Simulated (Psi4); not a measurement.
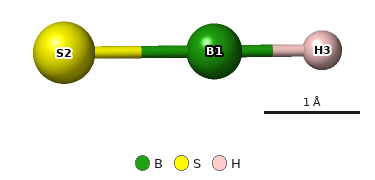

Fig. 1: The input geometry (ball-and-stick view, seen on its broad side; atoms are numbered from 1 in the order of the input). Bond lengths as drawn: B–H 1.14 Å and B–S 1.59 Å.

Excited-state calculation, with input and output: BHS

- system: BHS (hydrogen boron sulfide), SMILES B=S
- method: TDA (PBE)/6-31G*, RKS (Psi4 1.11)

The geometry comes from this level: GFN2-xTB.

Log
```
Psi4 1.11 release

   => Loading Basis Set <=

    Name: 6-31G*
    Role: ORBITAL
    Keyword: BASIS

         ---------------------------------------------------------
                                   SCF
                              RKS Reference
                        1 Threads,   1525 MiB Core
         ---------------------------------------------------------

  ==> Geometry <==

    Molecular point group: c1
    Full point group: Cs

    Geometry (in Angstrom), charge = 0, multiplicity = 1:

       Center              X                  Y                   Z               Mass
    ------------   -----------------  -----------------  -----------------  -----------------
         B           -1.124634950058    -0.117494310280     0.000000000000    11.009305360000
         S            0.458591394148     0.047825130837    -0.000000000000    31.972071174400
         H           -2.262959379861    -0.233708966907     0.000000000000     1.007825032230

  Running in c1 symmetry.

  Rotational constants: A = 3101957.83570  B =      0.64614  C =      0.64614 [cm^-1]
  Rotational constants: A = 92994356417.63974  B =  19370.79458  C =  19370.79055 [MHz]
  Nuclear repulsion =   32.001458659151062

  Charge       = 0
  Multiplicity = 1
  Electrons    = 22
  Nalpha       = 11
  Nbeta        = 11

  ==> Algorithm <==

  SCF Algorithm Type is PK.
  DIIS enabled.
  MOM disabled.
  Fractional occupation disabled.
  Guess Type is SAD.
  Energy threshold   = 1.00e-06
  Density threshold  = 1.00e-06
  Integral threshold = 1.00e-12

  ==> Primary Basis <==

  Basis Set: 6-31G*
    Blend: 6-31G*
    Number of shells: 16
    Number of basis functions: 34
    Number of Cartesian functions: 36
    Spherical Harmonics?: true
    Max angular momentum: 2

  ==> DFT Potential <==

   => LibXC <=

    Version 7.1.2

   => Composite Functional: PBE <=

    PBE GGA Exchange-Correlation Functional

    Deriv               =              1
    GGA                 =           TRUE
    Meta                =          FALSE

    Exchange Hybrid     =          FALSE
    MP2 Hybrid          =          FALSE

   => Exchange Functionals <=

    1.0000     XC_GGA_X_PBE

   => Correlation Functionals <=

    1.0000     XC_GGA_C_PBE

   => LibXC Density Thresholds  <==

    XC_GGA_C_PBE:  1.00E-12
    XC_GGA_X_PBE:  1.00E-15

   => Molecular Quadrature <=

    Radial Scheme          =       TREUTLER
    Pruning Scheme         =           NONE
    Nuclear Scheme         =       TREUTLER

    Blocking Scheme        =         OCTREE
    BS radius alpha        =              1
    Pruning alpha          =              1
    Radial Points          =             99
    Spherical Points       =            590
    Total Points           =         163627
    Total Blocks           =           1287
    Max Points             =            255
    Max Functions          =             34
    Weights Tolerance      =       1.00E-15

  ==> Integral Setup <==

  Using in-core PK algorithm.
   Calculation information:
      Number of atoms:                   3
      Number of AO shells:              16
      Number of primitives:             46
      Number of atomic orbitals:        36
      Number of basis functions:        34

      Integral cutoff                 1.00e-12
      Number of threads:                 1

  Performing in-core PK
  Using 354620 doubles for integral storage.
  We computed 9304 shell quartets total.
  Whereas there are 9316 unique shell quartets.

  ==> DiskJK: Disk-Based J/K Matrices <==

    J tasked:                  Yes
    K tasked:                   No
    wK tasked:                  No
    Memory [MiB]:              996
    Schwarz Cutoff:          1E-12

  Cached 100.0% of DFT collocation blocks in 0.145 [GiB].

  Minimum eigenvalue in the overlap matrix is 4.7173263492E-03.
  Reciprocal condition number of the overlap matrix is 1.2997342690E-03.
    Using symmetric orthogonalization.

  ==> Pre-Iterations <==

  SCF Guess: Superposition of Atomic Densities via on-the-fly atomic UHF (no occupation information).

   -------------------------
    Irrep   Nso     Nmo
   -------------------------
     A         34      34
   -------------------------
    Total      34      34
   -------------------------

  ==> Iterations <==

                        Total Energy        Delta E     RMS |[F,P]|

   @RKS iter SAD:  -423.13018369950726   -4.23130e+02   0.00000e+00
   @RKS iter   1:  -423.32888218642921   -1.98698e-01   9.63988e-03 ADIIS/DIIS
   @RKS iter   2:  -423.30513956147212    2.37426e-02   1.09711e-02 ADIIS/DIIS
   @RKS iter   3:  -423.37453367809098   -6.93941e-02   6.65473e-03 ADIIS/DIIS
   @RKS iter   4:  -423.41051698919608   -3.59833e-02   6.59228e-04 ADIIS/DIIS
   @RKS iter   5:  -423.41085436859265   -3.37379e-04   1.43760e-04 ADIIS/DIIS
   @RKS iter   6:  -423.41087298369962   -1.86151e-05   8.90833e-06 DIIS
   @RKS iter   7:  -423.41087306029203   -7.65924e-08   3.51005e-07 DIIS
  Energy and wave function converged.

  ==> Post-Iterations <==

   Electrons on quadrature grid:
      Ntotal   =   21.9999999451 ; deviation = -5.491e-08

    Orbital Energies [Eh]
    ---------------------

    Doubly Occupied:

       1A    -88.044362     2A     -7.674536     3A     -6.557095
       4A     -5.693227     5A     -5.692290     6A     -5.692290
       7A     -0.665578     8A     -0.435262     9A     -0.339400
      10A     -0.269066    11A     -0.269066

    Virtual:

      12A     -0.067629    13A     -0.067628    14A      0.071085
      15A      0.146506    16A      0.280476    17A      0.326758
      18A      0.326758    19A      0.343616    20A      0.424450
      21A      0.424451    22A      0.520778    23A      0.676256
      24A      0.676256    25A      0.704068    26A      0.704069
      27A      0.730189    28A      0.855731    29A      1.214595
      30A      1.214595    31A      1.224811    32A      1.434455
      33A      1.434461    34A      2.230681

    Final Occupation by Irrep:
              A
    DOCC [    11 ]
    NA   [    11 ]
    NB   [    11 ]

  @RKS Final Energy:  -423.41087306029203

   => Energetics <=

    Nuclear Repulsion Energy =             32.0014586591510621
    One-Electron Energy =                -646.9698768817949031
    Two-Electron Energy =                 221.4413324672168244
    DFT Exchange-Correlation Energy =     -29.8837873048650096
    Empirical Dispersion Energy =           0.0000000000000000
    VV10 Nonlocal Energy =                  0.0000000000000000
    Total Energy =                       -423.4108730602920332

Computation Completed

Properties will be evaluated at   0.000000,   0.000000,   0.000000 [a0]

Properties computed using the SCF density matrix

 Multipole Moments:

 ------------------------------------------------------------------------------------
     Multipole            Electronic (a.u.)      Nuclear  (a.u.)        Total (a.u.)
 ------------------------------------------------------------------------------------

 L = 1.  Multiply by 2.5417464519 to convert [e a0] to [Debye]
 Dipole X            :          0.5012751           -1.0368395           -0.5355644
 Dipole Y            :          0.0498167           -0.1057839           -0.0559672
 Dipole Z            :          0.0000000            0.0000000            0.0000000
 Magnitude           :                                                    0.5384808

 ------------------------------------------------------------------------------------

	total time  =          2 seconds =       0.03 minutes

******************************************************************************************
**********                               WARNING                                **********
**********       The names of excited state variables changed between 1.5       **********
**********     and 1.6. For a quick solution, remove the symmetry specifier     **********
**********   from the variable name. For full details, see 'Notes on Psivars'   **********
**********                        in the documentation.                         **********
******************************************************************************************

         ---------------------------------------------------------
                         TDSCF excitation energies
         ---------------------------------------------------------

  ==> Options <==

     Residual threshold  : 1.0000e-04
     Initial guess       : denominators
     Reference           : RHF
     Solver type         : TDA (Davidson)

  ==> Requested Excitations <==

      5 singlet states with A symmetry

  ==> Seeking the lowest 5 singlet states with A symmetry

                         Generalized Davidson Solver

  ==> Options <==

    Max number of iterations        = 60
    Eigenvector tolerance           = 1.0000e-04
    Max number of expansion vectors = 1000

  => Iterations <=
                           Max[D[value]]     Max[|R|]   # vectors
  DavidsonSolver iter   1:   2.95282e-01  6.45983e-02     20
  DavidsonSolver iter   2:   4.56962e-03  2.83317e-03     24
  DavidsonSolver iter   3:   7.43615e-06  6.60369e-05     28      Converged

******************************************************************************************
**********                               WARNING                                **********
**********  Length-gauge rotatory strengths are **NOT** gauge-origin invariant  **********
******************************************************************************************

                                    Excitation Energy         Total Energy        Oscillator Strength             Rotatory Strength
     #   Sym: GS->ES (Trans)        au              eV              au          au (length)    au (velocity)    au (length)    au (velocity)
    ---- -------------------- --------------- --------------- --------------- --------------- --------------- --------------- ---------------
     1        A->A (1 A)       0.20144         5.48140        -423.20944       0.0000          0.0000          0.0000          0.0000
     2        A->A (1 A)       0.20910         5.68999        -423.20177       0.0000          0.0000          0.0000          0.0000
     3        A->A (1 A)       0.20910         5.68999        -423.20177       0.0000          0.0000          0.0000          0.0000
     4        A->A (1 A)       0.29070         7.91045        -423.12017       0.0208          0.0034         -0.0000         -0.0000
     5        A->A (1 A)       0.29070         7.91048        -423.12017       0.0208          0.0034         -0.0000         -0.0000

Contributing excitations
Only contributions with abs(coeff) > 1.00e-01 will be printed:

Excited State    1 (1 A):   0.20144 au   226.19 nm f = 0.0000
  Sums of squares: Xssq =  1.000000e+00
     10a  ->  12a    -0.707131 (50.003%)
     11a  ->  13a     0.707082 (49.997%)

Excited State    2 (1 A):   0.20910 au   217.90 nm f = 0.0000
  Sums of squares: Xssq =  1.000000e+00
     10a  ->  13a    -0.706925 (49.974%)
     11a  ->  12a     0.706940 (49.976%)

Excited State    3 (1 A):   0.20910 au   217.90 nm f = 0.0000
  Sums of squares: Xssq =  1.000000e+00
     10a  ->  12a     0.706908 (49.972%)
     11a  ->  13a     0.706957 (49.979%)

Excited State    4 (1 A):   0.29070 au   156.73 nm f = 0.0208
  Sums of squares: Xssq =  1.000000e+00
      8a  ->  12a     0.106579 ( 1.136%)
      9a  ->  12a    -0.987623 (97.540%)

Excited State    5 (1 A):   0.29070 au   156.73 nm f = 0.0208
  Sums of squares: Xssq =  1.000000e+00
      8a  ->  13a    -0.106583 ( 1.136%)
      9a  ->  13a     0.987627 (97.541%)

******************************************************************************************
**********                               WARNING                                **********
**********       The names of excited state variables changed between 1.5       **********
**********     and 1.6. For a quick solution, remove the symmetry specifier     **********
**********   from the variable name. For full details, see 'Notes on Psivars'   **********
**********                        in the documentation.                         **********
******************************************************************************************

  Variable Map:
  ----------------------------------------------------------------------------
  "CURRENT ENERGY"              =>    -423.410873060292
  "CURRENT REFERENCE ENERGY"    =>    -423.410873060292
  "DD SOLVATION ENERGY"         =>       0.000000000000
  "DFT FUNCTIONAL TOTAL ENERGY" =>    -423.410873060292
  "DFT TOTAL ENERGY"            =>    -423.410873060292
  "DFT VV10 ENERGY"             =>       0.000000000000
  "DFT XC ENERGY"               =>     -29.883787304865
  "GRID ELECTRONS ALPHA"        =>      10.999999972545
  "GRID ELECTRONS BETA"         =>      10.999999972545
  "GRID ELECTRONS TOTAL"        =>      21.999999945090
  "NUCLEAR REPULSION ENERGY"    =>      32.001458659151
  "ONE-ELECTRON ENERGY"         =>    -646.969876881795
  "PCM POLARIZATION ENERGY"     =>       0.000000000000
  "PE ENERGY"                   =>       0.000000000000
  "SCF ITERATION ENERGY"        =>    -423.410873060292
  "SCF ITERATIONS"              =>       7.000000000000
  "SCF TOTAL ENERGY"            =>    -423.410873060292
  "TWO-ELECTRON ENERGY"         =>     221.441332467217
  "XC GRID RADIAL POINTS"       =>      99.000000000000
  "XC GRID SPHERICAL POINTS"    =>     590.000000000000
  "XC GRID TOTAL POINTS"        =>  163627.000000000000

  Array Variable Map:
  ----------------------------------------------------------------------------
  "CURRENT DIPOLE"              =>      -0.535564411308 ... 0.000000000000 1 by 3
  "SCF DIPOLE"                  =>      -0.535564411308 ... 0.000000000000 1 by 3
  "SCF TOTAL ENERGIES"          =>    -423.130183699507 ... -423.410873060292 1 by 8

    Psi4 run time: 0:00:04.55
```

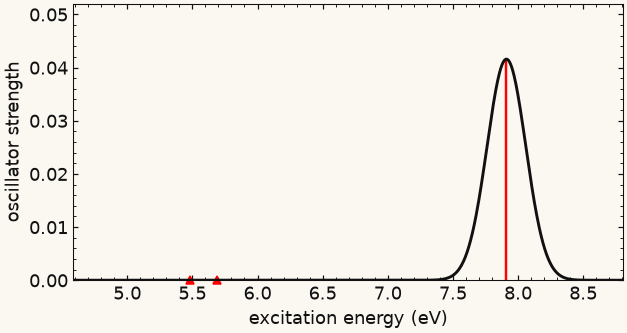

Fig. 2: Computed excitations as sticks (degenerate states added up, dark ones marked on the axis), with a Gaussian envelope of 0.35 eV full width at half maximum, scaled to the tallest. Of the 5 states the lowest lies at 5.48 eV (f = 0.000); the strongest line is at 7.91 eV, or 157 nm (f = 0.042, summed over 2 states that lie within 0.004 eV).

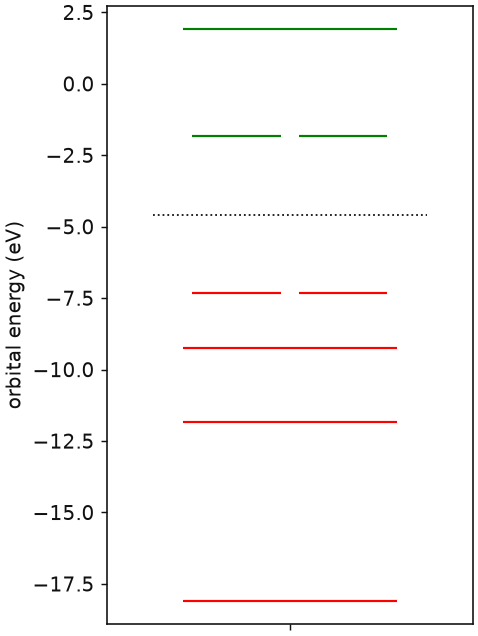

Fig. 3: Orbital energies near the frontier; the dotted line parts filled from empty levels, and levels within 0.02 eV of each other stand side by side. Highest filled −7.32 eV, lowest empty −1.84 eV, 5.48 eV apart.

The run was set up as follows.

Input (job.in)
```python
memory 1600 mb

molecule mol {
  0 1
  B     -0.041030    -0.016100     0.142540
  S      0.395320     0.146510    -1.379660
  H     -0.354300    -0.130410     1.237110
  symmetry c1
}

set {
  basis                6-31G*
  puream               true
  scf_type             pk
  dft_radial_points    99
  dft_spherical_points 590
  save_jk              true
}

from psi4.driver.procrouting.response.scf_response import tdscf_excitations
energy_value, wavefunction = energy("pbe", return_wfn=True)
states = tdscf_excitations(wavefunction, states=5, tda=True)
print_variables()
```

Run as:
```bash
psi4 -n 1 job.in job.out
```

Summary

| quantity | value |
| --- | --- |
| outcome | converged |
| total energy | −423.410873 hartree |
| basis functions | 34 |
| HOMO | −7.32 eV |
| LUMO | −1.84 eV |
| dipole moment | 1.37 D |
| lowest excitation | 5.48 eV |
| hardware | 1 thread of Intel Xeon (Granite Rapids), 16 GiB of memory available, shared host |
| wall time | 5.7 s |
| peak memory | 0.37 GiB |
